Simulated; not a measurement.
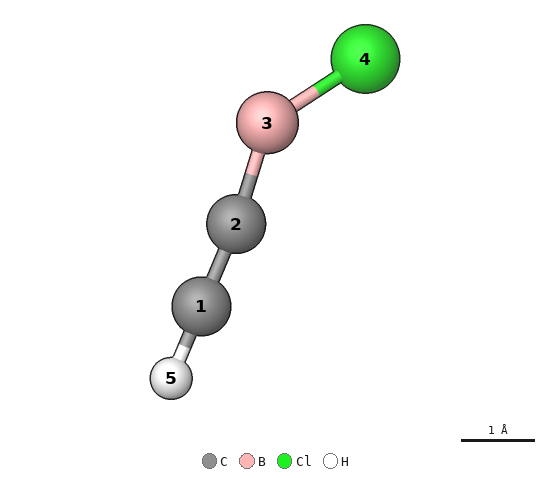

Numbered structure. Charge 0, doublet. Computed geometry: PBE-D4/def2-SVP optimisation. No frequency run is at hand to confirm it as a minimum.

Give the bond lengths.

| bond | length (Å) |
| --- | --- |
| C1–C2 | 1.240 |
| C1–H5 | 1.083 |
| C2–B3 | 1.475 |
| B3–Cl4 | 1.727 |

Time and hardware: the calculation behind this (5 atoms in its input) took 10 s on 2 threads of Arm Neoverse V1. The host was shared, and the program was a development build.
